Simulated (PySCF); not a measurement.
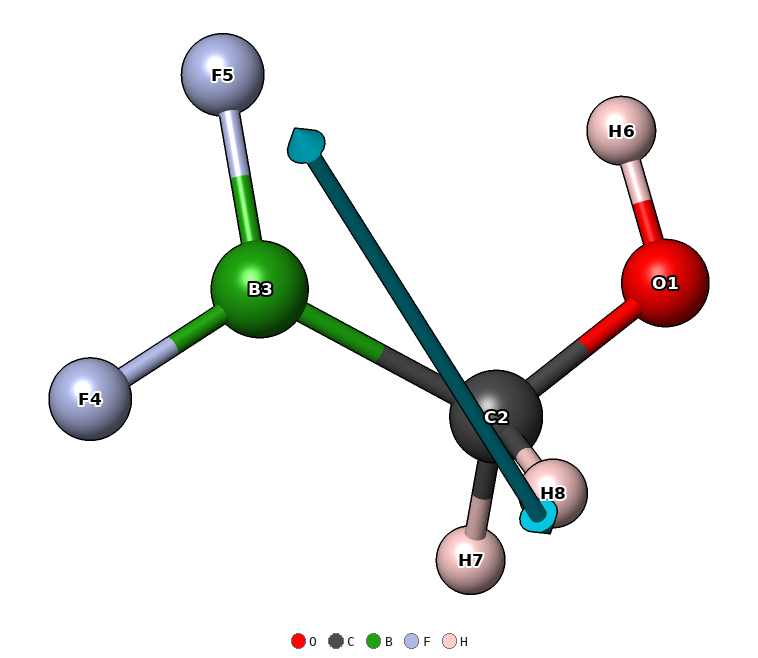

The double arrow shows the direction of the transition dipole to excited singlet state 3 (its length means nothing). Geometry: a frame of a GFN2-xTB molecular-dynamics simulation, not a minimum. Method: TDDFT PBE0/def2-SVPD, vertical, gas phase, core orbitals frozen in the response (PySCF 2.14.0).

Question: Where does the transition lie, and how strong is it?

Answer: 7.48 eV (166 nm), oscillator strength 0.024, mainly HOMO−1 → LUMO (weight 0.94); transition dipole 0.92 D.

Time and hardware: the TDDFT PBE0/def2-SVPD run behind this (8 atoms in its input) took 15 s of wall time on one thread of Intel Xeon at 2.5 GHz, with a peak memory of 0.57 GiB. The host was shared with other jobs, which can slow a run.
